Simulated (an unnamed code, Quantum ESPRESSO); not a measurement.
# LiTi in the B2 ordering: electron–phonon coupling with Quantum ESPRESSO

Aim: mode couplings and λ of LiTi in the B2 ordering by double-delta sums in Quantum ESPRESSO. The first relaxation steps of the session are not shown, so no cell shown is the starting entry, unless a step says so.

Calculated with the unnamed code and Quantum ESPRESSO 7.5; DFT LDA, scalar-relativistic, plane waves, PAW, in the first sound run; inputs show where later runs differ.

The structure was built from a prototype and need not be the compound's stable phase.

## (1) The cell after earlier relaxation steps

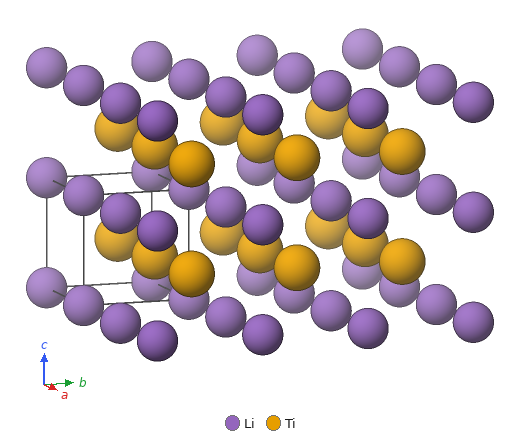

Start, viewed slightly off an axis; lithium purple, titanium orange. 3×3×2 cells are drawn. Some periodic images of atoms are drawn too.

Coordinates:

```cif
data_structure
_symmetry_space_group_name_H-M 'P 1'
_symmetry_Int_Tables_number 1
_cell_length_a 3.0958
_cell_length_b 3.0958
_cell_length_c 3.0958
_cell_angle_alpha 90.000
_cell_angle_beta 90.000
_cell_angle_gamma 90.000
_cell_volume 29.67
loop_
_atom_site_label
_atom_site_type_symbol
_atom_site_fract_x
_atom_site_fract_y
_atom_site_fract_z
_atom_site_occupancy
Li1 Li 0.00000 0.00000 0.00000 1
Ti2 Ti 0.50000 0.50000 0.50000 1
```

## (2) Relaxing cell and atoms

The structure is brought to rest under this functional. Earlier relaxation steps are not shown.

The input, input.yaml:

```yaml
crystal:
  lattice:
    - [3.09584682, 0.0, 0.0]
    - [0.0, 3.09584682, 0.0]
    - [0.0, 0.0, 3.09584682]
  atoms:
    - { symbol: Li, position: [0.0, 0.0, 0.0] }
    - { symbol: Ti, position: [0.5, 0.5, 0.5] }
kpoints:
  mp_grid: { grid: [10, 10, 10] }
hamiltonian:
  xc: lda
scf:
  occupations: { method: gaussian, width: 0.1 }
output:
  forces: true
  stress: true
  eigenvalues: true
relax:
  adjacent_minimum: "off"
  f_tol: 0.005
  max_steps: 80
  cell: { stress_tol: 0.05 }
```

Run with:

```console
$ dft run input.yaml --threads 4 --pin off --max-ram 8192MiB --backend cpu --events-out ev --progress --plain --runs-dir out
```

Numbers of over 12 decimals in the logs are rounded to 6 here.

Output:

```text
[the first part of the log is left out]
  E_xc         = -106.505951
  E_vxc        = -134.469099  (∫ρ·V_xc dr)
  E_paw        = -1017.762435  (= ΣΔE_a)
  E_vpaw       = -183.273003  (= ΣTr[D̂ρ^β])
  E_aug_tail   = 0.000110  (compensation charges beyond the density's cutoff)
  E_ewald      = -1146.412827
  E_core_change = 0.325950  (= ΣΔE_core)
  E_smearing   = -0.013711  (= −TS)
  E_closure    = -0.000000  (closes the sum)
  Σ components = -2650.884501   (vs F -2650.884501, Δ=0.00e0)
--- Forces (eV/Å), atoms counted from 1 ---
  atom   1  Li     0.00000000     0.00000000    -0.00000000
  atom   2  Ti    -0.00000000     0.00000000     0.00000000
  max |Σ_I F_I| component: 3.30e-29 eV/Å
--- Stress (GPa, compression-positive) ---
       -0.003889      -0.000000      -0.000000
       -0.000000      -0.003889       0.000000
       -0.000000       0.000000      -0.003889
  P = ⅓ Tr σ = -0.0039 GPa (-0.039 kbar)
--- Band table (eV; the first three rows and the last of 56) ---
  k-point 0: bands = ["-47.6486", "-35.0372", "-24.1018", "-24.1018", "-24.1018", "3.5979", "7.8931", "7.8931", "10.9221", "10.9221", "10.9221", "16.3400"]
  k-point 1: bands = ["-47.6466", "-35.0367", "-24.1216", "-24.1000", "-24.1000", "3.7409", "7.9333", "7.9389", "10.7590", "10.7590", "10.9328", "15.6983"]
  k-point 2: bands = ["-47.6413", "-35.0355", "-24.1733", "-24.0953", "-24.0953", "4.1393", "8.0278", "8.0622", "10.3841", "10.3841", "10.9611", "14.4635"]
  k-point 55: bands = ["-47.5868", "-35.0150", "-24.2619", "-24.2619", "-24.2619", "7.1657", "7.1657", "7.1657", "11.7466", "11.7466", "14.4800", "14.4800"]
--- Relaxed structure (3 steps of the walk, 3 accepted, 1 SCFs on fresh bases) ---
  F+E_penalty+E_count = -2650.88450145 eV   max|allowed force component| = 1.714e-29 eV/Å   (the final SCF, on the basis selected at the relaxed cell)
  cell:  # Å, volume = 29.4733 Å³
    - [3.088943, 0, 0]
    - [0, 3.088943, 0.0]
    - [0, 0.0, 3.088943]
  atoms:
    - { symbol: Li, position: [0, 0, 0] }
    - { symbol: Ti, position: [0.500000, 0.500000, 0.500000] }
```

Elapsed: 1.8 s, on 4 threads of Arm Neoverse V1, shared host; peak memory 0.32 GiB; 5.9 s of CPU time.

Step by step:

```tsv
step	energy less that of the first step (eV)	largest force component (eV/Å)	pressure (GPa)	volume (Å³)
1	0.0000	0.0000	-0.44	29.67
2	-0.0003	0.0000	0.14	29.41
3	-0.0003	0.0000	0.00	29.47
4	-0.0003	0.0000	0.00	29.47
```

The log counts 1 steps on a newly chosen plane-wave basis, not all of them marked here; energy and pressure can jump at such steps.

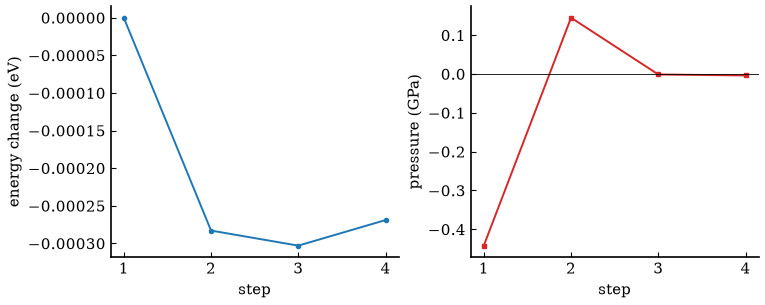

Energy and pressure along the relaxation.

```tsv
conventional cell, symmetrised	before	after	change
a (Å)	3.096	3.089	-0.2 %
b (Å)	3.096	3.089	-0.2 %
c (Å)	3.096	3.089	-0.2 %
volume (Å³/atom)	14.84	14.74	-0.7 %
```

Final coordinates:

```cif
data_structure
_symmetry_space_group_name_H-M 'P 1'
_symmetry_Int_Tables_number 1
_cell_length_a 3.0889
_cell_length_b 3.0889
_cell_length_c 3.0889
_cell_angle_alpha 90.000
_cell_angle_beta 90.000
_cell_angle_gamma 90.000
_cell_volume 29.47
loop_
_atom_site_label
_atom_site_type_symbol
_atom_site_fract_x
_atom_site_fract_y
_atom_site_fract_z
_atom_site_occupancy
Li1 Li 0.00000 0.00000 0.00000 1
Ti2 Ti 0.50000 0.50000 0.50000 1
```

This step gave:

- pressure: -0.003889 GPa
- volume per atom: 14.74 Å³
- metallic on mesh: yes
- gap on the k-mesh: 0 eV

The largest force is now zero by symmetry and the largest stress component 0.0039 GPa.

## (3) Ground state with pw.x

ph.x needs a tightly converged ground state on the same k mesh; the cell is that of the step before.

This step: DFT LDA, scalar-relativistic, plane waves, GBRV ultrasoft pseudopotentials (Quantum ESPRESSO 7.5).

The input, pw.in:

```
 &control
    calculation='scf',
    prefix='x',
    outdir='./tmp',
    pseudo_dir='./pseudo',
    tprnfor=.true.,
    tstress=.true.,
 /
 &system
    ibrav=1,
    celldm(1)=5.83725538,
    nat=2,
    ntyp=2,
    ecutwfc=52.0,
    ecutrho=416.0,
    occupations='smearing',
    smearing='mp',
    degauss=0.01469973,
    nbnd=17,
 /
 &electrons
    conv_thr=1.0d-11,
    mixing_beta=0.5,
 /
ATOMIC_SPECIES
 Li      6.9400  Li.upf
 Ti     47.8670  Ti.upf
ATOMIC_POSITIONS crystal
 Li     0.000000000   0.000000000   0.000000000
 Ti     0.500000000   0.500000000   0.500000000
K_POINTS automatic
 6 6 6 0 0 0
```

Run with:

```console
$ OMP_NUM_THREADS=1 mpirun -n 4 pw.x -nk 4 -in pw.in > pw.x.log
```

Output:

```text
Program PWSCF v.7.5

     This program is part of the open-source Quantum ESPRESSO suite
     for quantum simulation of materials; please cite
         "P. Giannozzi et al., J. Phys.:Condens. Matter 21 395502 (2009);
         "P. Giannozzi et al., J. Phys.:Condens. Matter 29 465901 (2017);
         "P. Giannozzi et al., J. Chem. Phys. 152 154105 (2020);
     in publications or presentations arising from this work. More details at

     G-vector sticks info
     --------------------
     sticks:   dense  smooth     PW     G-vecs:    dense   smooth      PW
     Sum        1117     561    177                28425    10059    1839

     Using Slab Decomposition

     bravais-lattice index     =            1
     lattice parameter (alat)  =       5.8373  a.u.
     unit-cell volume          =     198.8960 (a.u.)^3
     number of atoms/cell      =            2
     number of atomic types    =            2
     number of electrons       =        15.00
     number of Kohn-Sham states=           17
     kinetic-energy cutoff     =      52.0000  Ry
     charge density cutoff     =     416.0000  Ry
     scf convergence threshold =      1.0E-11
     mixing beta               =       0.5000
     number of iterations used =            8  plain     mixing
     Exchange-correlation=  SLA  PZ   NOGX NOGC
                           (   1   1   0   0   0   0   0)

     celldm(1)=   5.837255  celldm(2)=   0.000000  celldm(3)=   0.000000
     celldm(4)=   0.000000  celldm(5)=   0.000000  celldm(6)=   0.000000

     crystal axes: (cart. coord. in units of alat)
               a(1) = (   1.000000   0.000000   0.000000 )
               a(2) = (   0.000000   1.000000   0.000000 )
               a(3) = (   0.000000   0.000000   1.000000 )

     reciprocal axes: (cart. coord. in units 2 pi/alat)
               b(1) = (  1.000000  0.000000  0.000000 )
               b(2) = (  0.000000  1.000000  0.000000 )
               b(3) = (  0.000000  0.000000  1.000000 )

     PseudoPot. # 1 for Li read from file:
     ./pseudo/Li.upf
     Pseudo is Ultrasoft, Zval =  3.0
     Using radial grid of  751 points,  5 beta functions with:
                l(1) =   0
                l(2) =   0
                l(3) =   0
                l(4) =   1
                l(5) =   1
     Q(r) pseudized with 10 coefficients,  rinner =    1.150   1.150   1.150

     PseudoPot. # 2 for Ti read from file:
     ./pseudo/Ti.upf
     Pseudo is Ultrasoft + core correction, Zval = 12.0
     Using radial grid of  851 points,  6 beta functions with:
                l(1) =   0
                l(2) =   0
                l(3) =   1
                l(4) =   1
                l(5) =   2
                l(6) =   2
     Q(r) pseudized with  6 coefficients,  rinner =    1.000   1.000   1.000
                                                       1.000   1.000

     atomic species   valence    mass     pseudopotential
     Li                3.00     6.94000     Li( 1.00)
     Ti               12.00    47.86700     Ti( 1.00)

     48 Sym. Ops., with inversion, found

   Cartesian axes

     site n.     atom                  positions (alat units)
         1        Li     tau(   1) = (   0.0000000   0.0000000   0.0000000  )
         2        Ti     tau(   2) = (   0.5000000   0.5000000   0.5000000  )

     number of k points=    20  Methfessel-Paxton smearing, width (Ry)=  0.0147
                       cart. coord. in units 2pi/alat
        k(    1) = (   0.0000000   0.0000000   0.0000000), wk =   0.0092593
        k(    2) = (   0.0000000   0.0000000   0.1666667), wk =   0.0555556
        k(    3) = (   0.0000000   0.0000000   0.3333333), wk =   0.0555556
        k(    4) = (   0.0000000   0.0000000  -0.5000000), wk =   0.0277778
        k(    5) = (   0.0000000   0.1666667   0.1666667), wk =   0.1111111
        k(    6) = (   0.0000000   0.1666667   0.3333333), wk =   0.2222222
        k(    7) = (   0.0000000   0.1666667  -0.5000000), wk =   0.1111111
        k(    8) = (   0.0000000   0.3333333   0.3333333), wk =   0.1111111
        k(    9) = (   0.0000000   0.3333333  -0.5000000), wk =   0.1111111
        k(   10) = (   0.0000000  -0.5000000  -0.5000000), wk =   0.0277778
        k(   11) = (   0.1666667   0.1666667   0.1666667), wk =   0.0740741
        k(   12) = (   0.1666667   0.1666667   0.3333333), wk =   0.2222222
        k(   13) = (   0.1666667   0.1666667  -0.5000000), wk =   0.1111111
        k(   14) = (   0.1666667   0.3333333   0.3333333), wk =   0.2222222
        k(   15) = (   0.1666667   0.3333333  -0.5000000), wk =   0.2222222
        k(   16) = (   0.1666667  -0.5000000  -0.5000000), wk =   0.0555556
        k(   17) = (   0.3333333   0.3333333   0.3333333), wk =   0.0740741
        k(   18) = (   0.3333333   0.3333333  -0.5000000), wk =   0.1111111
        k(   19) = (   0.3333333  -0.5000000  -0.5000000), wk =   0.0555556
        k(   20) = (  -0.5000000  -0.5000000  -0.5000000), wk =   0.0092593

     Dense  grid:    28425 G-vectors     FFT dimensions: (  40,  40,  40)

     Smooth grid:    10059 G-vectors     FFT dimensions: (  27,  27,  27)

     Check: negative core charge=   -0.000004

     Initial potential from superposition of free atoms

     starting charge      13.5492, renormalised to      15.0000

     negative rho (up, down):  6.158E-04 0.000E+00
     Starting wfcs are   15 randomized atomic wfcs +    2 random wfcs

     Self-consistent Calculation

     iteration #  1     ecut=    52.00 Ry     beta= 0.50
     Davidson diagonalization with overlap
     ethr =  1.00E-02,  avg # of iterations =  6.0

     negative rho (up, down):  1.188E-03 0.000E+00

     total energy              =    -132.95121654 Ry
     estimated scf accuracy    <       1.61663990 Ry

     iteration #  2     ecut=    52.00 Ry     beta= 0.50
     Davidson diagonalization with overlap
     ethr =  1.00E-02,  avg # of iterations =  2.0

     negative rho (up, down):  4.779E-04 0.000E+00

     total energy              =    -133.27876137 Ry
     estimated scf accuracy    <       0.76674965 Ry

     iteration #  3     ecut=    52.00 Ry     beta= 0.50
     Davidson diagonalization with overlap
     ethr =  5.11E-03,  avg # of iterations =  1.1

     negative rho (up, down):  4.196E-04 0.000E+00

     total energy              =    -133.43746924 Ry
     estimated scf accuracy    <       0.05030858 Ry

     iteration #  4     ecut=    52.00 Ry     beta= 0.50
     Davidson diagonalization with overlap
     ethr =  3.35E-04,  avg # of iterations =  2.5

     negative rho (up, down):  3.931E-04 0.000E+00

     total energy              =    -133.44990161 Ry
     estimated scf accuracy    <       0.02318165 Ry

     iteration #  5     ecut=    52.00 Ry     beta= 0.50
     Davidson diagonalization with overlap
     ethr =  1.55E-04,  avg # of iterations =  1.2

     negative rho (up, down):  3.922E-04 0.000E+00

     total energy              =    -133.45458787 Ry
     estimated scf accuracy    <       0.00034020 Ry

     iteration #  6     ecut=    52.00 Ry     beta= 0.50
     Davidson diagonalization with overlap
     ethr =  2.27E-06,  avg # of iterations =  3.1

     negative rho (up, down):  3.867E-04 0.000E+00

     total energy              =    -133.45464100 Ry
     estimated scf accuracy    <       0.00001393 Ry

     iteration #  7     ecut=    52.00 Ry     beta= 0.50
     Davidson diagonalization with overlap
     ethr =  9.28E-08,  avg # of iterations =  1.7

     negative rho (up, down):  3.869E-04 0.000E+00

     total energy              =    -133.45464182 Ry
     estimated scf accuracy    <       0.00000187 Ry

     iteration #  8     ecut=    52.00 Ry     beta= 0.50
     Davidson diagonalization with overlap
     ethr =  1.24E-08,  avg # of iterations =  1.6

     negative rho (up, down):  3.867E-04 0.000E+00

     total energy              =    -133.45464204 Ry
     estimated scf accuracy    <       0.00000009 Ry

     iteration #  9     ecut=    52.00 Ry     beta= 0.50
     Davidson diagonalization with overlap
     ethr =  5.85E-10,  avg # of iterations =  2.1

     negative rho (up, down):  3.868E-04 0.000E+00

     total energy              =    -133.45464205 Ry
     estimated scf accuracy    <          4.1E-09 Ry

     iteration # 10     ecut=    52.00 Ry     beta= 0.50
     Davidson diagonalization with overlap
     ethr =  2.71E-11,  avg # of iterations =  2.3

     negative rho (up, down):  3.868E-04 0.000E+00

     total energy              =    -133.45464206 Ry
     estimated scf accuracy    <          1.5E-10 Ry

     iteration # 11     ecut=    52.00 Ry     beta= 0.50
     Davidson diagonalization with overlap
     ethr =  1.01E-12,  avg # of iterations =  2.5

     negative rho (up, down):  3.868E-04 0.000E+00

     total energy              =    -133.45464206 Ry
     estimated scf accuracy    <          1.6E-11 Ry

     iteration # 12     ecut=    52.00 Ry     beta= 0.50
     Davidson diagonalization with overlap
     ethr =  1.10E-13,  avg # of iterations =  1.9

     negative rho (up, down):  3.868E-04 0.000E+00

     End of self-consistent calculation

          k = 0.0000 0.0000 0.0000 (  1237 PWs)   bands (ev):

   -47.6953 -35.1162 -24.1458 -24.1458 -24.1458   3.5459   7.8415   7.8415
    10.8747  10.8747  10.8747  16.2960  16.2960  16.2960  21.6803  21.6803
    28.2063

          k = 0.0000 0.0000 0.1667 (  1273 PWs)   bands (ev):

   -47.6900 -35.1150 -24.1978 -24.1412 -24.1412   3.9308   7.9430   7.9629
    10.4719  10.4719  10.9030  14.8422  17.1133  17.1133  21.3244  23.3911
    27.9222

          k = 0.0000 0.0000 0.3333 (  1246 PWs)   bands (ev):

   -47.6792 -35.1126 -24.3006 -24.1318 -24.1318   4.8428   8.0569   8.2225
     9.8329   9.8329  10.9602  12.9759  19.0428  19.0428  20.5304  24.9280
    24.9787

          k = 0.0000 0.0000-0.5000 (  1238 PWs)   bands (ev):

   -47.6739 -35.1114 -24.3514 -24.1270 -24.1270   5.4396   7.9825   8.3621
     9.5645   9.5645  10.9891  12.2646  20.1046  21.0887  21.0887  22.3896
    22.3896

          k = 0.0000 0.1667 0.1667 (  1269 PWs)   bands (ev):

   -47.6847 -35.1135 -24.1934 -24.1927 -24.1365   4.3269   8.0627   8.0846
    10.0494  10.4241  10.6453  14.7057  16.3558  17.8221  22.0492  24.3868
    25.2910

          k = 0.0000 0.1667 0.3333 (  1263 PWs)   bands (ev):

   -47.6741 -35.1105 -24.2958 -24.1836 -24.1273   5.2784   8.0643   8.3941
     9.5457   9.9150  10.6662  13.0736  17.3930  19.4887  20.9169  23.6856
    25.3220

          k = 0.0000 0.1667-0.5000 (  1256 PWs)   bands (ev):

   -47.6687 -35.1090 -24.3466 -24.1789 -24.1226   5.9476   7.7468   8.5861
     9.5614   9.6663  10.7120  12.2263  18.6327  19.5161  20.9706  23.2466
    23.2862

          k = 0.0000 0.3333 0.3333 (  1262 PWs)   bands (ev):

   -47.6637 -35.1064 -24.2865 -24.2859 -24.1182   6.3121   7.8996   8.7704
     9.3192  10.0330  10.2059  12.6474  16.4768  18.8268  20.3030  24.1421
    25.1039

          k = 0.0000 0.3333-0.5000 (  1264 PWs)   bands (ev):

[...]
24.5647

          k = 0.0000-0.5000-0.5000 (  1260 PWs)   bands (ev):

[...]
23.8860

          k = 0.1667 0.1667 0.1667 (  1274 PWs)   bands (ev):

[...]
24.9935

          k = 0.1667 0.1667 0.3333 (  1265 PWs)   bands (ev):

[...]
24.9753

          k = 0.1667 0.1667-0.5000 (  1250 PWs)   bands (ev):

[...]
24.7178

          k = 0.1667 0.3333 0.3333 (  1245 PWs)   bands (ev):

[...]
22.7047

          k = 0.1667 0.3333-0.5000 (  1254 PWs)   bands (ev):

[...]
22.7729

          k = 0.1667-0.5000-0.5000 (  1256 PWs)   bands (ev):

[...]
21.7629

          k = 0.3333 0.3333 0.3333 (  1253 PWs)   bands (ev):

   -47.6485 -35.1002 -24.2719 -24.2678 -24.2678   6.9846   7.8815   7.8815
    10.1914  10.1914  10.5093  14.9349  14.9349  18.7073  19.6691  19.6691
    20.3934

          k = 0.3333 0.3333-0.5000 (  1266 PWs)   bands (ev):

   -47.6434 -35.0982 -24.3188 -24.2652 -24.2618   7.2467   7.5506   7.6370
    10.2343  10.4917  12.4700  12.6927  16.7030  17.4011  18.6365  19.3884
    20.4279

          k = 0.3333-0.5000-0.5000 (  1268 PWs)   bands (ev):

   -47.6383 -35.0962 -24.3127 -24.3127 -24.2575   7.1337   7.4284   7.4284
    10.4149  11.6863  13.1472  13.1472  14.9444  17.3935  18.9167  18.9167
    19.4200

          k =-0.5000-0.5000-0.5000 (  1328 PWs)   bands (ev):

   -47.6333 -35.0942 -24.3062 -24.3062 -24.3062   7.1154   7.1154   7.1154
    11.7010  11.7010  14.4334  14.4334  14.4334  17.2500  17.2500  17.2500
    19.1597

     the Fermi energy is     8.4127 ev

!    total energy              =    -133.45464206 Ry
     estimated scf accuracy    <          8.4E-14 Ry
     smearing contrib. (-TS)   =      -0.00087690 Ry
     internal energy E=F+TS    =    -133.45376516 Ry

     The total energy is F=E-TS. E is the sum of the following terms:
     one-electron contribution =     -59.71096815 Ry
     hartree contribution      =      31.59495183 Ry
     xc contribution           =     -21.07796025 Ry
     ewald contribution        =     -84.25978858 Ry

     convergence has been achieved in  12 iterations

     negative rho (up, down):  3.868E-04 0.000E+00

     Forces acting on atoms (cartesian axes, Ry/au):

     atom    1 type  1   force =     0.00000000    0.00000000    0.00000000
     atom    2 type  2   force =     0.00000000    0.00000000    0.00000000

     Total force =     0.000000     Total SCF correction =     0.000000

     Computing stress (Cartesian axis) and pressure

     negative rho (up, down):  3.868E-04 0.000E+00
          total   stress  (Ry/bohr**3)                   (kbar)     P=        3.03
   0.00002062   0.00000000   0.00000000            3.03        0.00        0.00
   0.00000000   0.00002062   0.00000000            0.00        3.03        0.00
   0.00000000   0.00000000   0.00002062            0.00        0.00        3.03

     Writing all to output data dir ./tmp/x.save/ :
     XML data file, charge density, pseudopotentials, collected wavefunctions

   JOB DONE.
```

Numbers from this step:

```yaml
pressure: 0.303 GPa
```

With these potentials, mesh and smearing the cell is at 0.30 GPa.

(Part 1 of 6 ends here.)

[Logs are printed without paths, hosts, clocks, repeated set-up lines and the standing remarks that a program may print on its own settings, such as how far it seeks lower states.]

[Hosts, paths, dates, database ids (printed as entryN), source tags and the programs' standing remarks are cut or masked in the printed files.]
